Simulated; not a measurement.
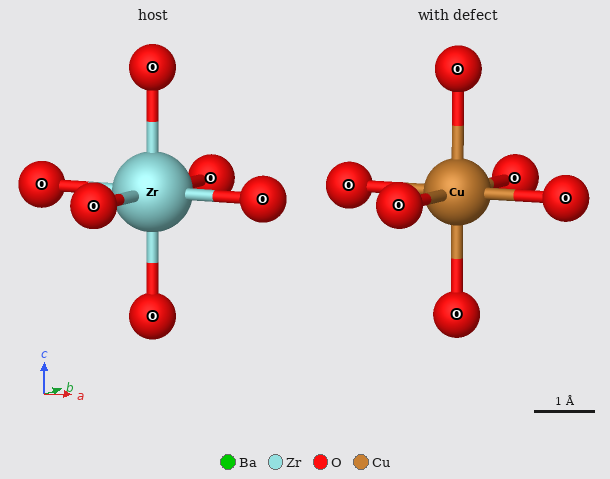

Left: perfect BaZrO3. Right: the same region with one point defect, after relaxing the atoms in a supercell of 40 sites. Style: ball-and-stick. Shown: the atoms within 3.3 Å of one point, from a free direction.

These are results of DFT, PBEsol, PAW, plane waves, not measurements. (plane-wave cutoff 420 eV; k-point mesh 1 × 1 × 1; mesh shifted by (0.25, 0.25, 0.25); collinear spin) Fermi-Dirac smearing of 0.01 eV. The axes drawn are those of the host's conventional cell.

> Which defect is it?

A zirconium atom is replaced by copper.

The charge state of the cell is 0.

> How does the lattice respond?

In the host the Zr atom has 6 O at 2.09 Å; the Cu atom ends with 6 O at 2.03 to 2.07 Å. Of the host's atoms, a barium atom moves furthest from its site, by 0.06 Å. The cell's net moment is 1.03 μB.

Limits of the set-up: the periodic images lie only 8.4 Å apart, so the values are limited by the cell's size.

Time and hardware: a run of the PBEsol relaxation behind this (40 atoms in its input) took 6.2 s of wall time on one NVIDIA GB200 GPU, with 8 threads of Arm Neoverse V2. The machine was shared, and the program was a development build.
